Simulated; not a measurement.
**Run report: SnF₄, single-point calculation**

SnF₄ (I4/mmm, 5 atoms in the cell), computed with DFT PBE, spin-orbit coupling, plane waves, PAW.

It belongs to a series of runs on one base structure; here: spin-orbit coupling: bands, spin texture, Fermi surface. Figures and captions count atoms from 1; the log counts them from 0 in places.

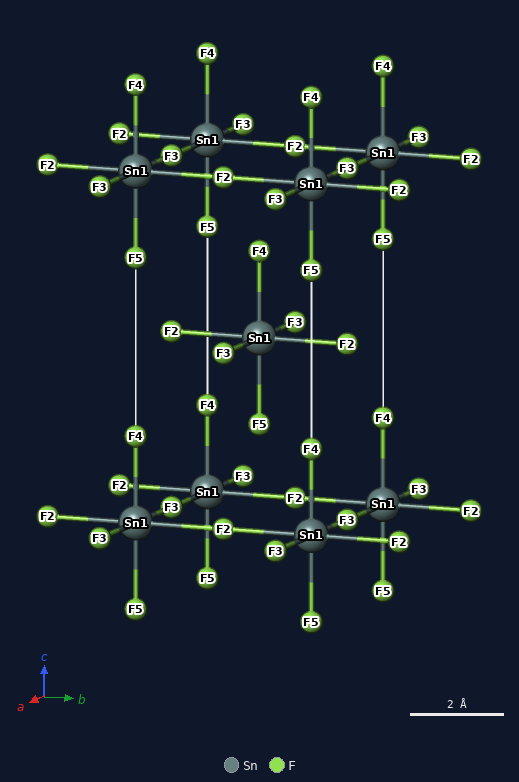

The structure as given in the input (ball-and-stick view of the cell 2 times as large as that of the calculation, set on its symmetry axes, seen slightly off an axis; bonded neighbours outside the cell are drawn too; atoms are numbered from 1 in the order of the input). An atom can appear more than once, as a periodic image.

The input:
```yaml
crystal:
  lattice:
    - [-2.0515340454, 2.0515340454, 3.8631037681]
    - [2.0515340454, -2.0515340454, 3.8631037681]
    - [2.0515340454, 2.0515340454, -3.8631037681]
  atoms:
    - { symbol: Sn, position: [0.0, 0.0, 0.0] }
    - { symbol: F, position: [0.5, 0.0, 0.5] }
    - { symbol: F, position: [0.0, 0.5, 0.5] }
    - { symbol: F, position: [0.2461709475, 0.2461709475, 0.0] }
    - { symbol: F, position: [0.7538290525, 0.7538290525, 0.0] }
basis:
  ecutwfc: 420
  ecutrho_ratio: 4
kpoints:
  mp_grid: { grid: [10, 10, 10] }
  band_path:
    path:
      - [[0.0, 0.0, 0.0], [0.0, 0.0, 0.5], [0.25, 0.25, 0.25], [0.0, 0.5, 0.0], [0.0, 0.0, 0.0], [0.5, 0.5, -0.5], [0.32050578, 0.67949422, -0.32050578]]
      - [[-0.32050578, 0.32050578, 0.32050578], [0.0, 0.0, 0.0]]
      - [[0.0, 0.0, 0.5], [-0.14101156, 0.14101156, 0.5]]
      - [[0.5, 0.5, -0.14101156], [0.5, 0.5, -0.5]]
    npoints: 10
hamiltonian:
  xc: pbe
scf:
  occupations: { method: gaussian, width: 0.05 }
output:
  forces: true
  stress: true
  eigenvalues: true
  populations: true
  eigenstates:
    nscf_kmesh: { grid: [12, 12, 12] }
    de_dk: true
    e_range: [-2.5, 5.775770367808]
  write_density: true
  write_potential: true
  elf: true
  volumetric_format: npy
magnetization:
  noncollinear: true
  spin_orbit: true
```

Launched with:
```bash
dft run input.yaml --threads 8 --pin off --max-ram 15360MiB --backend cpu --events-out ev --progress --plain --runs-dir out
```

Output:
```
Engine: dft, aarch64-unknown-linux-gnu
Pseudopotentials: kind: paw_fr
Pseudopotential: Sn, paw_fr, valence charge 14, recommended cutoff 420 eV (normal), Sn.paw#standard-fr
Pseudopotential: F, paw_fr, valence charge 7, recommended cutoff 420 eV (normal), F.paw#standard-fr
Functional definition: PBE
  parameter kappa = 0.804
  parameter beta = 0.06672455060314922
  exchange = pbe_x(kappa = kappa, mu = beta*pi^2/3)
  correlation = pbe_c(beta = beta)
non-collinear run that drives no moment, with spin-orbit: no starting moment large enough to seed its density (crystal.atoms[].spin), no starting occupations that ask for one, no magnetisation constraint and no magnetic field, so the semilocal B_xc is pinned to zero
Crystal: 5 atoms, lattice volume = 65.036 Å³
Basis set: ecut = 420 eV, 1241 PW (Γ), exchange–correlation on 72×72×72 points (8 copies of the dense FFT grid, shifted against one another)
Bands: 52, of which v1, the nominal top of the filled ones, is band 42 counted from 1 (41 counted from 0)
Symmetry: 16 space group operations + 16 with time reversal
Magnetic group: BNS 139.532 (UNI 1192), of the structure as read, at distance tolerance 4.0e-5 Å
k-points: 102 of 1000
Projection manifold: j_resolved (fully-relativistic pseudo-atomic orbitals)
Non-local potential: Sn, projectors of the file, l = 0: 2, l = 1: 4, l = 2: 4, l = 3: 4
Non-local potential: F, projectors of the file, l = 0: 2, l = 1: 4, l = 2: 2
PAW form: soft (Blöchl's): semilocal exchange-correlation on the pseudo side does not see the compensation charge
PAW one-centre angular grid: Sn, 590 points (default); XC on 64 Gauss nodes
PAW one-centre angular grid: F, 110 points (default); XC on 64 Gauss nodes
Initial density: superposition of atomic densities (chi_scale 0.1, normalization cell, long waves kept (reshape's long-wave potential 0.04 eV rms))
Initial wavefunctions: pseudopotential atomic-orbital guess
Functional: x = pbe(κ = 0.804, μ = 0.2195149727645171), c = pbe(β = 0.06672455060314922)
SCF iter   1: F=—  HF=-9261.790093 eV  |F-HF|=—  |Δ(HF+E_count)|=         —  Δρ=9.19e-2  dr2=3.26e0  dr2_m=0.00e0 (ungated)  ethr=3.10e-3  |M|=0.00e0 ∫|m|=0.00e0 μB  |m|>n=0.0e0 m-floor=0.0e0 τ_xc=0.0e0  β_m=0.30  ⟨swp⟩=9.0  Hψ=14236  notcnv=0  defer=72
preconditioner: auto → none  [insulator: Δε(μ)=2.836 eV  Ē_g=20.818 eV  σ=0.050 eV  W_gap=1.00  n_scr=14 (ndim 8)  ℏωp=29.8 eV  f_vac=0.048  D(μ)=0.00/eV (n_scr^D=0)  ε∞_Penn≈3.1]
SCF iter   2: F=—  HF=-9260.735128 eV  |F-HF|=—  |Δ(HF+E_count)|=    1.05e0  Δρ=5.11e-2  dr2=8.95e-1  dr2_m=0.00e0 (ungated)  ethr=3.10e-3  |M|=0.00e0 ∫|m|=0.00e0 μB  |m|>n=0.0e0 m-floor=0.0e0 τ_xc=0.0e0  β_m=0.45  ⟨swp⟩=3.0  Hψ=6029  notcnv=0  defer=252
SCF iter   3: F=—  HF=-9260.418289 eV  |F-HF|=—  |Δ(HF+E_count)|=   3.17e-1  Δρ=1.89e-2  dr2=9.47e-2  dr2_m=0.00e0 (ungated)  ethr=2.13e-3  |M|=0.00e0 ∫|m|=0.00e0 μB  |m|>n=0.0e0 m-floor=0.0e0 τ_xc=0.0e0  β_m=0.46  ⟨swp⟩=2.9  Hψ=4972  notcnv=0  defer=252
SCF iter   4: F=—  HF=-9260.394463 eV  |F-HF|=—  |Δ(HF+E_count)|=   2.38e-2  Δρ=5.35e-3  dr2=1.06e-2  dr2_m=0.00e0 (ungated)  ethr=2.25e-4  |M|=0.00e0 ∫|m|=0.00e0 μB  |m|>n=0.0e0 m-floor=0.0e0 τ_xc=0.0e0  β_m=0.49  ⟨swp⟩=2.4  Hψ=4583  notcnv=0  defer=272
SCF iter   5: F=—  HF=-9260.392218 eV  |F-HF|=—  |Δ(HF+E_count)|=   2.25e-3  Δρ=2.45e-3  dr2=2.72e-3  dr2_m=0.00e0 (ungated)  ethr=2.53e-5  |M|=0.00e0 ∫|m|=0.00e0 μB  |m|>n=0.0e0 m-floor=0.0e0 τ_xc=0.0e0  β_m=0.43  ⟨swp⟩=2.3  Hψ=4528  notcnv=0  defer=272
SCF iter   6: F=—  HF=-9260.391606 eV  |F-HF|=—  |Δ(HF+E_count)|=   6.12e-4  Δρ=3.32e-4  dr2=2.81e-5  dr2_m=0.00e0 (ungated)  ethr=6.48e-6  |M|=0.00e0 ∫|m|=0.00e0 μB  |m|>n=0.0e0 m-floor=0.0e0 τ_xc=0.0e0  β_m=0.62  ⟨swp⟩=2.0  Hψ=3701  notcnv=0  defer=272
SCF iter   7: F=—  HF=-9260.391643 eV  |F-HF|=—  |Δ(HF+E_count)|=   3.73e-5  Δρ=7.08e-5  dr2=1.35e-6  dr2_m=0.00e0 (ungated)  ethr=6.68e-8  |M|=0.00e0 ∫|m|=0.00e0 μB  |m|>n=0.0e0 m-floor=0.0e0 τ_xc=0.0e0  β_m=0.70  ⟨swp⟩=2.1  Hψ=4448  notcnv=0  defer=272
SCF iter   8: F=—  HF=-9260.391638 eV  |F-HF|=—  |Δ(HF+E_count)|=   5.57e-6  Δρ=1.05e-5  dr2=2.66e-8  dr2_m=0.00e0 (ungated)  ethr=3.23e-9  |M|=0.00e0 ∫|m|=0.00e0 μB  |m|>n=0.0e0 m-floor=0.0e0 τ_xc=0.0e0  β_m=0.81  ⟨swp⟩=2.2  Hψ=3977  notcnv=0  defer=272
SCF iter   9: F=—  HF=-9260.391638 eV  |F-HF|=—  |Δ(HF+E_count)|=   2.28e-8  Δρ=5.08e-7  dr2=1.14e-10  dr2_m=0.00e0 (ungated)  ethr=6.34e-11  |M|=0.00e0 ∫|m|=0.00e0 μB  |m|>n=0.0e0 m-floor=0.0e0 τ_xc=0.0e0  β_m=0.84  ⟨swp⟩=2.2  Hψ=4058  notcnv=0  defer=272
SCF iter  10: F=-9260.391638 eV  HF=-9260.391638 eV  |F-HF|=0.00e0  |Δ(HF+E_count)|=  1.20e-10  Δρ=6.67e-8  dr2=7.45e-13  dr2_m=0.00e0 (ungated)  ethr=1.00e-12  |M|=0.00e0 ∫|m|=0.00e0 μB  |m|>n=0.0e0 m-floor=0.0e0 τ_xc=0.0e0  ⟨swp⟩=14.3  Hψ=15379  notcnv=0
SCF 1 converged in 10 iterations: F = -9260.391638 eV  dr2 = 7.45e-13
  greatest PAW one-centre occupation: 0.996 electrons in one spin orbital (limit 2), on the Sn atom at site 0 (counted from 0), in its partial waves of l = 2
```

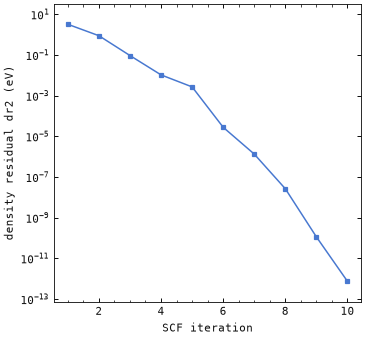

Convergence of the self-consistent field: density residual dr2 against the SCF iteration. The residual falls at every step.

```
NSCF: frozen V_eff on 94 k-points
NSCF: frozen V_eff on 163 k-points
SCF converged after 10 iterations
Magnetization: |M| = 0.0000 μB,  M = (+0.0000, +0.0000, +0.0000) μB
Absolute magnetization: 0.0000 μB (∫|m|)
  site 0: m = (+0.0000, +0.0000, +0.0000) μB, |m| = 0.0000 μB  (R = 0.78 Å)
  site 1: m = (+0.0000, +0.0000, +0.0000) μB, |m| = 0.0000 μB  (R = 0.85 Å)
  site 2: m = (+0.0000, +0.0000, +0.0000) μB, |m| = 0.0000 μB  (R = 0.85 Å)
  site 3: m = (+0.0000, +0.0000, +0.0000) μB, |m| = 0.0000 μB  (R = 0.78 Å)
  site 4: m = (+0.0000, +0.0000, +0.0000) μB, |m| = 0.0000 μB  (R = 0.78 Å)
Free energy (F): -9260.391638 eV
Harris-Foulkes:  -9260.391638 eV  (|F-HF|=0.00e0)
Internal energy: -9260.391638 eV  (E = F + TS)
E sigma→0 (E₀):  -9260.391638 eV
Fermi energy:    4.291899 eV
--- Per-component energies (eV) ---
  E_band       = -295.103587
  E_kinetic    = 1013.325095
  E_local      = -3374.671226  (includes V_loc(G=0)·N_el)
  E_nonlocal   = 265.365344
  E_hartree    = 1470.130415
  E_xc         = -696.394488
  E_vxc        = -498.977139  (∫ρ·V_xc dr)
  E_paw        = -4954.218274  (= ΣΔE_a)
  E_vpaw       = -640.414811  (= ΣTr[D̂ρ^β])
  E_aug_tail   = 0.008330  (compensation charges beyond the density's cutoff)
  E_ewald      = -2983.936833
  E_smearing   = -0.000000  (= −TS)
  E_closure    = -0.000000  (closes the sum)
  Σ components = -9260.391638   (vs F -9260.391638, Δ=0.00e0)
--- Forces (eV/Å), atoms counted from 1 ---
  atom   1  Sn     0.00000000     0.00000000     0.00000000
  atom   2  F     -0.00000000    -0.00000000     0.00000000
  atom   3  F      0.00000000     0.00000000     0.00000000
  atom   4  F      0.00000000    -0.00000000    -0.00406982
  atom   5  F      0.00000000     0.00000000     0.00406982
  max |Σ_I F_I| component: 8.67e-19 eV/Å
--- Stress (GPa, compression-positive) ---
        4.026240       0.000000       0.000000
        0.000000       4.026240       0.000000
        0.000000       0.000000       3.957127
  P = ⅓ Tr σ = 4.0032 GPa (40.032 kbar)
--- Band table (eV; the first three rows and the last of 102) ---
  k-point 0: bands = ["-19.4138", "-19.4138", "-19.2723", "-19.2723", "-18.7570", "-18.7570", "-17.1725", "-17.1725", "-16.7514", "-16.7514", "-16.6001", "-16.6001", "-15.9718", "-15.9718", "-15.0609", "-15.0609", "-14.5421", "-14.5421", "-2.4210", "-2.4210", "-2.3021", "-2.3021", "-1.0134", "-1.0134", "-0.4027", "-0.4027", "0.7519", "0.7519", "0.7673", "0.7673", "0.8138", "0.8138", "1.4745", "1.4745", "1.5170", "1.5170", "1.6003", "1.6003", "2.4444", "2.4444", "2.4886", "2.4886", "5.9316", "5.9316", "14.6058", "14.6058", "14.9525", "14.9525", "15.4213", "15.4213", "16.6277", "16.6277"]
  k-point 1: bands = ["-19.3602", "-19.3602", "-19.2211", "-19.2211", "-18.7471", "-18.7471", "-17.1870", "-17.1870", "-16.7649", "-16.7649", "-16.6023", "-16.6023", "-15.9738", "-15.9738", "-15.1843", "-15.1843", "-14.5821", "-14.5821", "-2.7965", "-2.7965", "-2.1319", "-2.1319", "-0.9392", "-0.9392", "0.0096", "0.0096", "0.6438", "0.6438", "0.6643", "0.6643", "0.8148", "0.8148", "1.5592", "1.5592", "1.5898", "1.5898", "1.6375", "1.6375", "2.2831", "2.2831", "2.4708", "2.4708", "6.2460", "6.2460", "14.4950", "14.4950", "14.7882", "14.7882", "15.3978", "15.3978", "16.3150", "16.3150"]
  k-point 2: bands = ["-19.2045", "-19.2045", "-19.0815", "-19.0815", "-18.7200", "-18.7200", "-17.2242", "-17.2242", "-16.8124", "-16.8124", "-16.6088", "-16.6088", "-15.9798", "-15.9798", "-15.5008", "-15.5008", "-14.6935", "-14.6935", "-3.5429", "-3.5429", "-1.5257", "-1.5257", "-0.7258", "-0.7258", "0.3727", "0.3727", "0.3945", "0.3945", "0.6948", "0.6948", "0.9553", "0.9553", "1.4468", "1.4468", "1.8410", "1.8410", "1.8779", "1.8779", "1.8794", "1.8794", "2.4702", "2.4702", "7.0663", "7.0663", "13.7587", "13.7587", "14.2926", "14.2926", "15.5015", "15.5015", "15.9406", "15.9406"]
  k-point 101: bands = ["-19.4196", "-19.4196", "-19.3392", "-19.3392", "-18.4137", "-18.4137", "-17.4885", "-17.4885", "-16.7503", "-16.7503", "-16.5921", "-16.5921", "-15.9679", "-15.9679", "-15.0618", "-15.0618", "-14.5487", "-14.5487", "-2.5711", "-2.5711", "-2.4541", "-2.4541", "-0.9220", "-0.9220", "0.0448", "0.0448", "0.5841", "0.5841", "0.6611", "0.6611", "0.6828", "0.6828", "0.9665", "0.9665", "1.7498", "1.7498", "1.7748", "1.7748", "2.4936", "2.4936", "2.5401", "2.5401", "7.0862", "7.0862", "13.1898", "13.1898", "15.4652", "15.4652", "15.8022", "15.8022", "15.8977", "15.8977"]
--- Löwdin populations: 5 sites ---
  site symbol       q [e]
     0     Sn     11.9227
     1      F      7.4716
     2      F      7.4716
     3      F      7.4813
     4      F      7.4813
  spilling = 0.004085 (of n_electrons = 42.000000)
--- Fermi surface from the table of eigenstates not read: on its mesh, or on one of the eight of every second point, the electrons fill whole bands (an insulator's do; a metal wants a denser output.eigenstates.nscf_kmesh) ---
```

File populations.tsv:
```
# site	symbol	l	j	q
# orbitals = lowdin
# n_electrons = 42.000000
# spilling = 0.004085
0	Sn	0_5S	0.5	0.789376
0	Sn	1_5P	0.5	0.397403
0	Sn	1_5P	1.5	0.744764
0	Sn	2_4D	1.5	3.996707
0	Sn	2_4D	2.5	5.994466
1	F	0_2S	0.5	1.854013
1	F	1_2P	0.5	1.875907
1	F	1_2P	1.5	3.741664
2	F	0_2S	0.5	1.854013
2	F	1_2P	0.5	1.875907
2	F	1_2P	1.5	3.741664
3	F	0_2S	0.5	1.893449
3	F	1_2P	0.5	1.866799
3	F	1_2P	1.5	3.721024
4	F	0_2S	0.5	1.893449
4	F	1_2P	0.5	1.866799
4	F	1_2P	1.5	3.721024
```

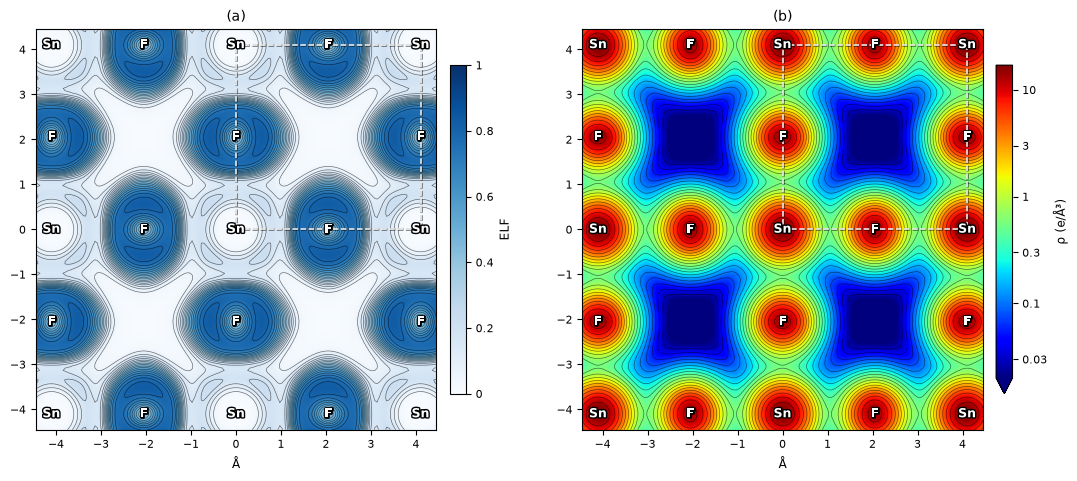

(a) electron localisation function; (b) valence pseudo-density on the (001) plane of the conventional cell. The section cuts through Sn and F sites. Sn–F (2.05 Å): ρ at the midpoint is about 0.58 e/Å³; the ELF is about 0.15 at the midpoint. Away from the nuclei the density in this plane falls to 0.009 e/Å³ at its lowest. In a PAW calculation such maps are meaningful between the atoms, not at the nuclei.

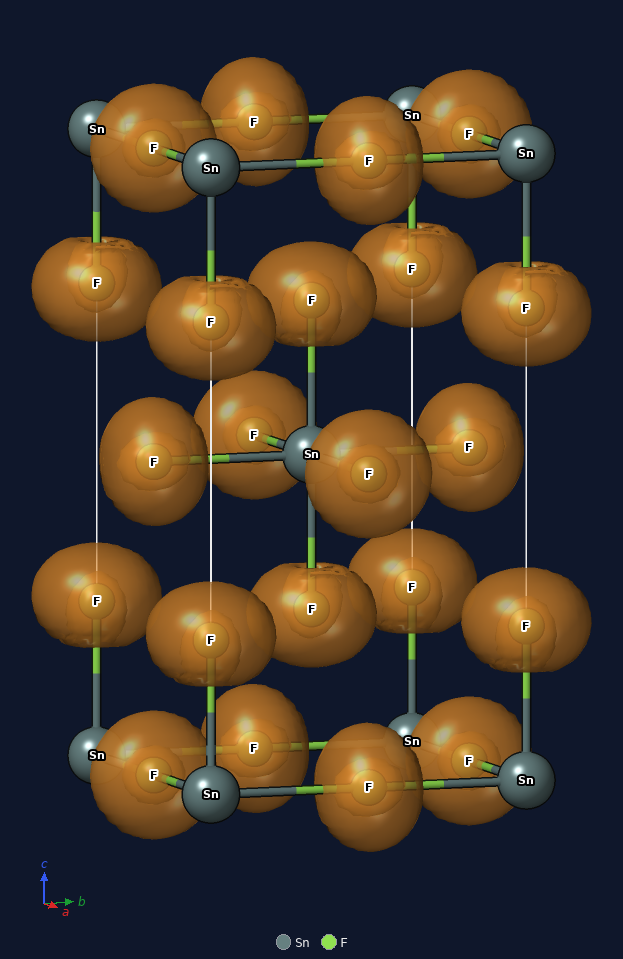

Isosurface of the ELF at 0.75 (orange), seen slightly off an axis. Core shells and regions of very low density are left out. Sticks mark near contacts. The outline is the cell set on symmetry axes. Values along the shortest contacts: Sn–F (1.90 Å): the ELF is about 0.25 at the midpoint. Sn–F (2.05 Å): the ELF is about 0.15 at the midpoint.

Results in brief:

| quantity | value |
| --- | --- |
| outcome | converged |
| space group (tolerance 0.01 Å) | I4/mmm (139) |
| electrons treated | 42 |
| free energy | −9260.3916 eV |
| Fermi energy | 4.292 eV |
| gap on the k-point mesh | 3.28 eV |
| gap on the band path | 3.28 eV |
| net moment of the cell | 0.00 μB |
| integrated absolute moment | 0.00 μB |
| pressure | 4.00 GPa |
| largest force (length of the vector) | 0.004 eV/Å |
| hardware | 8 threads of Arm Neoverse V1, 24 GiB of memory available, shared host |
| wall time | 36 s (CPU time 4.8 min) |
| peak memory | 1.2 GiB |
